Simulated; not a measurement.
Geometry relaxation, with input and output: SiN2H4 (part 1 of 4)

The run: geometry relaxation of SiN2H4. Method and program: RHF/STO-3G.

The run did not end well.

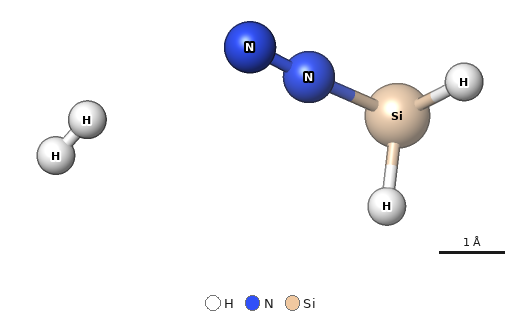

Figure 1. The input geometry (ball-and-stick view, seen at a tilt). Bond lengths as drawn: H–H 0.77 Å, H–Si 1.53 Å, N–N 1.13 Å and N–Si 1.89 Å.

### Input file
```yaml
crystal:
  periodic: [false, false, false]
  atoms:
    - { symbol: H, position_ang: [-2.76392498, -1.20192849, -1.97338475] }
    - { symbol: H, position_ang: [-2.78316607, -1.63441029, -2.60837481] }
    - { symbol: "N", position_ang: [-1.49448013, 0.0160671, 0.1594065] }
    - { symbol: "N", position_ang: [-0.36840817, 0.05146544, 0.22885218] }
    - { symbol: Si, position_ang: [1.483619, 0.40947677, 0.05022002] }
    - { symbol: H, position_ang: [1.56761633, 0.49885742, 1.57727358] }
    - { symbol: H, position_ang: [1.71451403, -1.10026794, -0.06546273] }
basis:
  gaussian: { orbitals: STO-3G }
hamiltonian:
  xc: hf
relax:
  f_tol: 0.002
  max_steps: 150
```

Launch command:
```bash
dft run input.yaml --threads 2 --pin off --max-ram 5120MiB --backend cpu --events-out ev --progress --plain --runs-dir out
```

### What the program printed
```
The last accepted step is kept in [file] (removed where the run ends without a failure and the disk answers)
Engine: dft, x86_64-unknown-linux-gnu
Functional definition: HF
  exchange = exact_x
  correlation = 0
308 factors; integrals over basis functions are off by at most 7.5e-6 eV
mean field evaluation 1: about -10755.2494 eV, gradient 1.5e1 eV
mean field evaluation 2: about -10755.2611 eV, gradient 1.5e1 eV
mean field evaluation 4: about -10756.0965 eV, gradient 2.6e0 eV
mean field evaluation 8: about -10756.1236 eV, gradient 6.2e-2 eV
mean field -10756.12361463 eV, -395.2802520753 hartree, gradient 9.0e-5 eV, S^2 0.000000; 0 other end points of the search recorded, 0 dependent functions left out
the calculation of the forces begins
reference -10756.12361463 eV, -395.2802520753 hartree; 16, 16 occupied and 7, 7 virtual orbitals, 308 factors
relax step   1: F+E_penalty+E_count = -10756.12361463 eV  Δ(F+E_penalty+E_count) = +0.000e0 eV  max|allowed force component| = 2.212e0 eV/Å  Δτ_max = 0.0000 Å  (26 SCF iters, accepted)
these checks for a lower state are left out or cut short: starts, cluster_reference, orbital_swaps, neighbouring_geometries, increment
308 factors; integrals over basis functions are off by at most 7.8e-6 eV
mean field evaluation 16: about -10756.3494 eV, gradient 1.3e-5 eV
mean field -10756.34943506 eV, -395.2885508228 hartree, gradient 1.3e-5 eV, S^2 0.000000; 0 other end points of the search recorded, 0 dependent functions left out
the calculation of the forces begins
reference -10756.34943506 eV, -395.2885508228 hartree; 16, 16 occupied and 7, 7 virtual orbitals, 308 factors
relax step   2: F+E_penalty+E_count = -10756.34943506 eV  Δ(F+E_penalty+E_count) = -2.258e-1 eV  max|allowed force component| = 2.198e0 eV/Å  Δτ_max = 0.1822 Å  (29 SCF iters, accepted)
[... from here on the SCF iterations and repeated set-up lines of each step are left out, up to the last step ...]
relax step   3: F+E_penalty+E_count = -10756.43922548 eV  Δ(F+E_penalty+E_count) = -8.979e-2 eV  max|allowed force component| = 1.119e0 eV/Å  Δτ_max = 0.1489 Å  (27 SCF iters, accepted)
relax step   4: F+E_penalty+E_count = -10756.36759233 eV  Δ(F+E_penalty+E_count) = +7.163e-2 eV  max|allowed force component| = 4.688e0 eV/Å  Δτ_max = 0.1016 Å  (32 SCF iters, rejected (line search))
relax step   5: F+E_penalty+E_count = -10756.48921239 eV  Δ(F+E_penalty+E_count) = -4.999e-2 eV  max|allowed force component| = 3.190e-1 eV/Å  Δτ_max = 0.0491 Å  (28 SCF iters, accepted)
relax step   6: F+E_penalty+E_count = -10756.50704505 eV  Δ(F+E_penalty+E_count) = -1.783e-2 eV  max|allowed force component| = 9.116e-1 eV/Å  Δτ_max = 0.0987 Å  (27 SCF iters, accepted)
relax step   7: F+E_penalty+E_count = -10756.51583358 eV  Δ(F+E_penalty+E_count) = -8.789e-3 eV  max|allowed force component| = 1.868e-1 eV/Å  Δτ_max = 0.0438 Å  (26 SCF iters, accepted)
relax step   8: F+E_penalty+E_count = -10756.51586349 eV  Δ(F+E_penalty+E_count) = -2.992e-5 eV  max|allowed force component| = 9.724e-2 eV/Å  Δτ_max = 0.0034 Å  (28 SCF iters, accepted)
relax step   9: F+E_penalty+E_count = -10756.51665022 eV  Δ(F+E_penalty+E_count) = -7.867e-4 eV  max|allowed force component| = 1.338e-1 eV/Å  Δτ_max = 0.0578 Å  (27 SCF iters, accepted)
relax step  10: F+E_penalty+E_count = -10756.51769396 eV  Δ(F+E_penalty+E_count) = -1.044e-3 eV  max|allowed force component| = 1.062e-1 eV/Å  Δτ_max = 0.0223 Å  (27 SCF iters, accepted)
relax step  11: F+E_penalty+E_count = -10756.51868800 eV  Δ(F+E_penalty+E_count) = -9.940e-4 eV  max|allowed force component| = 9.559e-2 eV/Å  Δτ_max = 0.0625 Å  (24 SCF iters, accepted)
relax step  12: F+E_penalty+E_count = -10756.51864667 eV  Δ(F+E_penalty+E_count) = +4.133e-5 eV  max|allowed force component| = 1.491e-1 eV/Å  Δτ_max = 0.1004 Å  (23 SCF iters, rejected (line search))
relax step  13: F+E_penalty+E_count = -10756.51921953 eV  Δ(F+E_penalty+E_count) = -5.315e-4 eV  max|allowed force component| = 2.692e-2 eV/Å  Δτ_max = 0.0502 Å  (25 SCF iters, accepted)
relax step  14: F+E_penalty+E_count = -10756.51884018 eV  Δ(F+E_penalty+E_count) = +3.793e-4 eV  max|allowed force component| = 5.467e-2 eV/Å  Δτ_max = 0.0329 Å  (25 SCF iters, rejected (line search))
relax step  15: F+E_penalty+E_count = -10756.51928222 eV  Δ(F+E_penalty+E_count) = -6.269e-5 eV  max|allowed force component| = 6.044e-3 eV/Å  Δτ_max = 0.0164 Å  (26 SCF iters, accepted)
relax step  16: F+E_penalty+E_count = -10756.51911318 eV  Δ(F+E_penalty+E_count) = +1.690e-4 eV  max|allowed force component| = 1.010e-1 eV/Å  Δτ_max = 0.0378 Å  (26 SCF iters, rejected (line search))
relax step  17: F+E_penalty+E_count = -10756.51931280 eV  Δ(F+E_penalty+E_count) = -3.058e-5 eV  max|allowed force component| = 7.753e-3 eV/Å  Δτ_max = 0.0140 Å  (27 SCF iters, accepted)
relax step  18: F+E_penalty+E_count = -10756.51930885 eV  Δ(F+E_penalty+E_count) = +3.952e-6 eV  max|allowed force component| = 4.893e-2 eV/Å  Δτ_max = 0.0244 Å  (27 SCF iters, rejected (line search))
relax step  19: F+E_penalty+E_count = -10756.51912832 eV  Δ(F+E_penalty+E_count) = +1.845e-4 eV  max|allowed force component| = 4.719e-2 eV/Å  Δτ_max = 0.0122 Å  (25 SCF iters, rejected (line search))
relax step  20: F+E_penalty+E_count = -10756.51933447 eV  Δ(F+E_penalty+E_count) = -2.167e-5 eV  max|allowed force component| = 8.242e-3 eV/Å  Δτ_max = 0.0061 Å  (27 SCF iters, accepted)
relax step  21: F+E_penalty+E_count = -10756.51935686 eV  Δ(F+E_penalty+E_count) = -2.239e-5 eV  max|allowed force component| = 1.081e-2 eV/Å  Δτ_max = 0.0122 Å  (26 SCF iters, accepted)
relax step  22: F+E_penalty+E_count = -10756.51936132 eV  Δ(F+E_penalty+E_count) = -4.465e-6 eV  max|allowed force component| = 3.050e-2 eV/Å  Δτ_max = 0.0133 Å  (26 SCF iters, accepted)
relax step  23: F+E_penalty+E_count = -10756.51938037 eV  Δ(F+E_penalty+E_count) = -1.905e-5 eV  max|allowed force component| = 1.558e-2 eV/Å  Δτ_max = 0.0024 Å  (27 SCF iters, accepted)
relax step  24: F+E_penalty+E_count = -10756.51939199 eV  Δ(F+E_penalty+E_count) = -1.162e-5 eV  max|allowed force component| = 5.584e-3 eV/Å  Δτ_max = 0.0045 Å  (27 SCF iters, accepted)
relax step  25: F+E_penalty+E_count = -10756.51940200 eV  Δ(F+E_penalty+E_count) = -1.001e-5 eV  max|allowed force component| = 6.386e-3 eV/Å  Δτ_max = 0.0075 Å  (26 SCF iters, accepted)
relax step  26: F+E_penalty+E_count = -10756.51938044 eV  Δ(F+E_penalty+E_count) = +2.156e-5 eV  max|allowed force component| = 4.901e-2 eV/Å  Δτ_max = 0.0226 Å  (26 SCF iters, rejected (line search))
relax step  27: F+E_penalty+E_count = -10756.51939679 eV  Δ(F+E_penalty+E_count) = +5.218e-6 eV  max|allowed force component| = 1.223e-2 eV/Å  Δτ_max = 0.0023 Å  (27 SCF iters, rejected (line search))
relax step  28: F+E_penalty+E_count = -10756.51940704 eV  Δ(F+E_penalty+E_count) = -5.032e-6 eV  max|allowed force component| = 1.181e-3 eV/Å  Δτ_max = 0.0011 Å  (27 SCF iters, accepted)
relax step  29: F+E_penalty+E_count = -10756.51941894 eV  Δ(F+E_penalty+E_count) = -1.191e-5 eV  max|allowed force component| = 9.540e-3 eV/Å  Δτ_max = 0.0113 Å  (26 SCF iters, accepted)
relax step  30: F+E_penalty+E_count = -10756.51942242 eV  Δ(F+E_penalty+E_count) = -3.475e-6 eV  max|allowed force component| = 1.577e-2 eV/Å  Δτ_max = 0.0067 Å  (27 SCF iters, accepted)
relax step  31: F+E_penalty+E_count = -10756.51942778 eV  Δ(F+E_penalty+E_count) = -5.360e-6 eV  max|allowed force component| = 1.293e-2 eV/Å  Δτ_max = 0.0026 Å  (27 SCF iters, accepted)
relax step  32: F+E_penalty+E_count = -10756.51944595 eV  Δ(F+E_penalty+E_count) = -1.817e-5 eV  max|allowed force component| = 7.542e-3 eV/Å  Δτ_max = 0.0134 Å  (26 SCF iters, accepted)
relax step  33: F+E_penalty+E_count = -10756.51934455 eV  Δ(F+E_penalty+E_count) = +1.014e-4 eV  max|allowed force component| = 7.892e-2 eV/Å  Δτ_max = 0.0375 Å  (26 SCF iters, rejected (line search))
relax step  34: F+E_penalty+E_count = -10756.51945923 eV  Δ(F+E_penalty+E_count) = -1.327e-5 eV  max|allowed force component| = 1.457e-2 eV/Å  Δτ_max = 0.0183 Å  (26 SCF iters, accepted)
relax step  35: F+E_penalty+E_count = -10756.51943614 eV  Δ(F+E_penalty+E_count) = +2.308e-5 eV  max|allowed force component| = 3.124e-2 eV/Å  Δτ_max = 0.0192 Å  (26 SCF iters, rejected (line search))
relax step  36: F+E_penalty+E_count = -10756.51946729 eV  Δ(F+E_penalty+E_count) = -8.063e-6 eV  max|allowed force component| = 7.217e-3 eV/Å  Δτ_max = 0.0094 Å  (26 SCF iters, accepted)
relax step  37: F+E_penalty+E_count = -10756.51947512 eV  Δ(F+E_penalty+E_count) = -7.837e-6 eV  max|allowed force component| = 2.827e-2 eV/Å  Δτ_max = 0.0287 Å  (26 SCF iters, accepted)
relax step  38: F+E_penalty+E_count = -10756.51948740 eV  Δ(F+E_penalty+E_count) = -1.227e-5 eV  max|allowed force component| = 1.660e-2 eV/Å  Δτ_max = 0.0059 Å  (28 SCF iters, accepted)
relax step  39: F+E_penalty+E_count = -10756.51949471 eV  Δ(F+E_penalty+E_count) = -7.312e-6 eV  max|allowed force component| = 6.795e-3 eV/Å  Δτ_max = 0.0037 Å  (27 SCF iters, accepted)
relax step  40: F+E_penalty+E_count = -10756.51951006 eV  Δ(F+E_penalty+E_count) = -1.535e-5 eV  max|allowed force component| = 3.410e-3 eV/Å  Δτ_max = 0.0172 Å  (26 SCF iters, accepted)
relax step  41: F+E_penalty+E_count = -10756.51784059 eV  Δ(F+E_penalty+E_count) = +1.669e-3 eV  max|allowed force component| = 3.249e-1 eV/Å  Δτ_max = 0.1476 Å  (27 SCF iters, rejected (line search))
relax step  42: F+E_penalty+E_count = -10756.51950217 eV  Δ(F+E_penalty+E_count) = +7.883e-6 eV  max|allowed force component| = 3.011e-2 eV/Å  Δτ_max = 0.0019 Å  (27 SCF iters, rejected (line search))
relax step  43: F+E_penalty+E_count = -10756.51951239 eV  Δ(F+E_penalty+E_count) = -2.338e-6 eV  max|allowed force component| = 1.582e-3 eV/Å  Δτ_max = 0.0009 Å  (27 SCF iters, accepted)
relax step  44: F+E_penalty+E_count = -10756.51954254 eV  Δ(F+E_penalty+E_count) = -3.015e-5 eV  max|allowed force component| = 7.802e-3 eV/Å  Δτ_max = 0.0339 Å  (25 SCF iters, accepted)
relax step  45: F+E_penalty+E_count = -10756.51836455 eV  Δ(F+E_penalty+E_count) = +1.178e-3 eV  max|allowed force component| = 3.135e-1 eV/Å  Δτ_max = 0.1470 Å  (27 SCF iters, rejected (line search))
relax step  46: F+E_penalty+E_count = -10756.51956124 eV  Δ(F+E_penalty+E_count) = -1.870e-5 eV  max|allowed force component| = 1.119e-2 eV/Å  Δτ_max = 0.0201 Å  (26 SCF iters, accepted)
relax step  47: F+E_penalty+E_count = -10756.51955549 eV  Δ(F+E_penalty+E_count) = +5.750e-6 eV  max|allowed force component| = 9.296e-2 eV/Å  Δτ_max = 0.0719 Å  (26 SCF iters, rejected (line search))
relax step  48: F+E_penalty+E_count = -10756.51958903 eV  Δ(F+E_penalty+E_count) = -2.779e-5 eV  max|allowed force component| = 2.505e-2 eV/Å  Δτ_max = 0.0350 Å  (26 SCF iters, accepted)
relax step  49: F+E_penalty+E_count = -10756.51961356 eV  Δ(F+E_penalty+E_count) = -2.453e-5 eV  max|allowed force component| = 4.659e-2 eV/Å  Δτ_max = 0.0365 Å  (26 SCF iters, accepted)
relax step  50: F+E_penalty+E_count = -10756.51962813 eV  Δ(F+E_penalty+E_count) = -1.457e-5 eV  max|allowed force component| = 5.180e-2 eV/Å  Δτ_max = 0.0266 Å  (27 SCF iters, accepted)
relax step  51: F+E_penalty+E_count = -10756.51958404 eV  Δ(F+E_penalty+E_count) = +4.409e-5 eV  max|allowed force component| = 7.940e-2 eV/Å  Δτ_max = 0.0532 Å  (26 SCF iters, rejected (line search))
relax step  52: F+E_penalty+E_count = -10756.51967554 eV  Δ(F+E_penalty+E_count) = -4.741e-5 eV  max|allowed force component| = 2.498e-2 eV/Å  Δτ_max = 0.0260 Å  (26 SCF iters, accepted)
relax step  53: F+E_penalty+E_count = -10756.51970554 eV  Δ(F+E_penalty+E_count) = -3.000e-5 eV  max|allowed force component| = 2.343e-2 eV/Å  Δτ_max = 0.0411 Å  (25 SCF iters, accepted)
relax step  54: F+E_penalty+E_count = -10756.51970150 eV  Δ(F+E_penalty+E_count) = +4.036e-6 eV  max|allowed force component| = 7.023e-2 eV/Å  Δτ_max = 0.0604 Å  (27 SCF iters, rejected (line search))
relax step  55: F+E_penalty+E_count = -10756.51975260 eV  Δ(F+E_penalty+E_count) = -4.706e-5 eV  max|allowed force component| = 1.254e-2 eV/Å  Δτ_max = 0.0291 Å  (26 SCF iters, accepted)
relax step  56: F+E_penalty+E_count = -10756.51972046 eV  Δ(F+E_penalty+E_count) = +3.214e-5 eV  max|allowed force component| = 2.068e-2 eV/Å  Δτ_max = 0.0303 Å  (27 SCF iters, rejected (line search))
relax step  57: F+E_penalty+E_count = -10756.51977061 eV  Δ(F+E_penalty+E_count) = -1.801e-5 eV  max|allowed force component| = 4.007e-3 eV/Å  Δτ_max = 0.0149 Å  (27 SCF iters, accepted)
relax step  58: F+E_penalty+E_count = -10756.51975897 eV  Δ(F+E_penalty+E_count) = +1.163e-5 eV  max|allowed force component| = 1.152e-2 eV/Å  Δτ_max = 0.0155 Å  (26 SCF iters, rejected (line search))
relax step  59: F+E_penalty+E_count = -10756.51978009 eV  Δ(F+E_penalty+E_count) = -9.486e-6 eV  max|allowed force component| = 5.827e-3 eV/Å  Δτ_max = 0.0074 Å  (27 SCF iters, accepted)
relax step  60: F+E_penalty+E_count = -10756.51978739 eV  Δ(F+E_penalty+E_count) = -7.301e-6 eV  max|allowed force component| = 8.148e-3 eV/Å  Δτ_max = 0.0096 Å  (27 SCF iters, accepted)
relax step  61: F+E_penalty+E_count = -10756.51980572 eV  Δ(F+E_penalty+E_count) = -1.833e-5 eV  max|allowed force component| = 8.358e-3 eV/Å  Δτ_max = 0.0147 Å  (26 SCF iters, accepted)
relax step  62: F+E_penalty+E_count = -10756.51982168 eV  Δ(F+E_penalty+E_count) = -1.596e-5 eV  max|allowed force component| = 8.502e-3 eV/Å  Δτ_max = 0.0215 Å  (27 SCF iters, accepted)
relax step  63: F+E_penalty+E_count = -10756.51984641 eV  Δ(F+E_penalty+E_count) = -2.473e-5 eV  max|allowed force component| = 1.421e-2 eV/Å  Δτ_max = 0.0323 Å  (27 SCF iters, accepted)
relax step  64: F+E_penalty+E_count = -10756.51984727 eV  Δ(F+E_penalty+E_count) = -8.542e-7 eV  max|allowed force component| = 5.966e-2 eV/Å  Δτ_max = 0.0412 Å  (27 SCF iters, accepted)
relax step  65: F+E_penalty+E_count = -10756.51987624 eV  Δ(F+E_penalty+E_count) = -2.897e-5 eV  max|allowed force component| = 3.248e-2 eV/Å  Δτ_max = 0.0111 Å  (28 SCF iters, accepted)
relax step  66: F+E_penalty+E_count = -10756.51988782 eV  Δ(F+E_penalty+E_count) = -1.158e-5 eV  max|allowed force component| = 9.282e-3 eV/Å  Δτ_max = 0.0011 Å  (27 SCF iters, accepted)
relax step  67: F+E_penalty+E_count = -10756.51988828 eV  Δ(F+E_penalty+E_count) = -4.559e-7 eV  max|allowed force component| = 6.122e-3 eV/Å  Δτ_max = 0.0005 Å  (27 SCF iters, accepted)
relax step  68: F+E_penalty+E_count = -10756.51992063 eV  Δ(F+E_penalty+E_count) = -3.235e-5 eV  max|allowed force component| = 1.766e-2 eV/Å  Δτ_max = 0.0252 Å  (25 SCF iters, accepted)
relax step  69: F+E_penalty+E_count = -10756.51860966 eV  Δ(F+E_penalty+E_count) = +1.311e-3 eV  max|allowed force component| = 5.200e-1 eV/Å  Δτ_max = 0.1767 Å  (27 SCF iters, rejected (line search))
relax step  70: F+E_penalty+E_count = -10756.51996827 eV  Δ(F+E_penalty+E_count) = -4.764e-5 eV  max|allowed force component| = 3.328e-2 eV/Å  Δτ_max = 0.0472 Å  (27 SCF iters, accepted)
relax step  71: F+E_penalty+E_count = -10756.51984970 eV  Δ(F+E_penalty+E_count) = +1.186e-4 eV  max|allowed force component| = 1.958e-1 eV/Å  Δτ_max = 0.0976 Å  (26 SCF iters, rejected (line search))
relax step  72: F+E_penalty+E_count = -10756.52001096 eV  Δ(F+E_penalty+E_count) = -4.269e-5 eV  max|allowed force component| = 6.890e-2 eV/Å  Δτ_max = 0.0484 Å  (27 SCF iters, accepted)
relax step  73: F+E_penalty+E_count = -10756.51998978 eV  Δ(F+E_penalty+E_count) = +2.118e-5 eV  max|allowed force component| = 9.939e-2 eV/Å  Δτ_max = 0.0487 Å  (27 SCF iters, rejected (line search))
relax step  74: F+E_penalty+E_count = -10756.52004844 eV  Δ(F+E_penalty+E_count) = -3.748e-5 eV  max|allowed force component| = 1.729e-2 eV/Å  Δτ_max = 0.0243 Å  (25 SCF iters, accepted)
relax step  75: F+E_penalty+E_count = -10756.52001918 eV  Δ(F+E_penalty+E_count) = +2.926e-5 eV  max|allowed force component| = 2.303e-2 eV/Å  Δτ_max = 0.0245 Å  (25 SCF iters, rejected (line search))
relax step  76: F+E_penalty+E_count = -10756.52007596 eV  Δ(F+E_penalty+E_count) = -2.752e-5 eV  max|allowed force component| = 3.678e-3 eV/Å  Δτ_max = 0.0119 Å  (26 SCF iters, accepted)
relax step  77: F+E_penalty+E_count = -10756.52005700 eV  Δ(F+E_penalty+E_count) = +1.896e-5 eV  max|allowed force component| = 1.441e-2 eV/Å  Δτ_max = 0.0121 Å  (28 SCF iters, rejected (line search))
relax step  78: F+E_penalty+E_count = -10756.52008720 eV  Δ(F+E_penalty+E_count) = -1.124e-5 eV  max|allowed force component| = 1.573e-3 eV/Å  Δτ_max = 0.0059 Å  (27 SCF iters, accepted)
relax step  79: F+E_penalty+E_count = -10756.52009849 eV  Δ(F+E_penalty+E_count) = -1.128e-5 eV  max|allowed force component| = 4.329e-3 eV/Å  Δτ_max = 0.0097 Å  (26 SCF iters, accepted)
relax step  80: F+E_penalty+E_count = -10756.52010729 eV  Δ(F+E_penalty+E_count) = -8.801e-6 eV  max|allowed force component| = 7.101e-3 eV/Å  Δτ_max = 0.0147 Å  (26 SCF iters, accepted)
relax step  81: F+E_penalty+E_count = -10756.52014850 eV  Δ(F+E_penalty+E_count) = -4.121e-5 eV  max|allowed force component| = 1.141e-2 eV/Å  Δτ_max = 0.0221 Å  (26 SCF iters, accepted)
relax step  82: F+E_penalty+E_count = -10756.52017474 eV  Δ(F+E_penalty+E_count) = -2.624e-5 eV  max|allowed force component| = 2.550e-2 eV/Å  Δτ_max = 0.0331 Å  (26 SCF iters, accepted)
relax step  83: F+E_penalty+E_count = -10756.52019020 eV  Δ(F+E_penalty+E_count) = -1.546e-5 eV  max|allowed force component| = 6.680e-2 eV/Å  Δτ_max = 0.0356 Å  (26 SCF iters, accepted)
relax step  84: F+E_penalty+E_count = -10756.52021360 eV  Δ(F+E_penalty+E_count) = -2.341e-5 eV  max|allowed force component| = 3.552e-2 eV/Å  Δτ_max = 0.0075 Å  (27 SCF iters, accepted)
relax step  85: F+E_penalty+E_count = -10756.52024304 eV  Δ(F+E_penalty+E_count) = -2.944e-5 eV  max|allowed force component| = 9.120e-3 eV/Å  Δτ_max = 0.0124 Å  (26 SCF iters, accepted)
relax step  86: F+E_penalty+E_count = -10756.52032029 eV  Δ(F+E_penalty+E_count) = -7.725e-5 eV  max|allowed force component| = 5.984e-2 eV/Å  Δτ_max = 0.0833 Å  (27 SCF iters, accepted)
relax step  87: F+E_penalty+E_count = -10756.52037721 eV  Δ(F+E_penalty+E_count) = -5.691e-5 eV  max|allowed force component| = 8.228e-2 eV/Å  Δτ_max = 0.0244 Å  (26 SCF iters, accepted)
relax step  88: F+E_penalty+E_count = -10756.52038498 eV  Δ(F+E_penalty+E_count) = -7.772e-6 eV  max|allowed force component| = 9.968e-2 eV/Å  Δτ_max = 0.0471 Å  (26 SCF iters, accepted)
relax step  89: F+E_penalty+E_count = -10756.52045587 eV  Δ(F+E_penalty+E_count) = -7.089e-5 eV  max|allowed force component| = 7.120e-2 eV/Å  Δτ_max = 0.0121 Å  (27 SCF iters, accepted)
relax step  90: F+E_penalty+E_count = -10756.52052919 eV  Δ(F+E_penalty+E_count) = -7.332e-5 eV  max|allowed force component| = 8.226e-3 eV/Å  Δτ_max = 0.0101 Å  (27 SCF iters, accepted)
```

The run behind this (7 atoms in its input) lasted 42 s of wall time on 2 threads of Intel Xeon at 2.7 GHz, with a peak memory of 0.099 GiB. The host was shared, and the program was a development build.
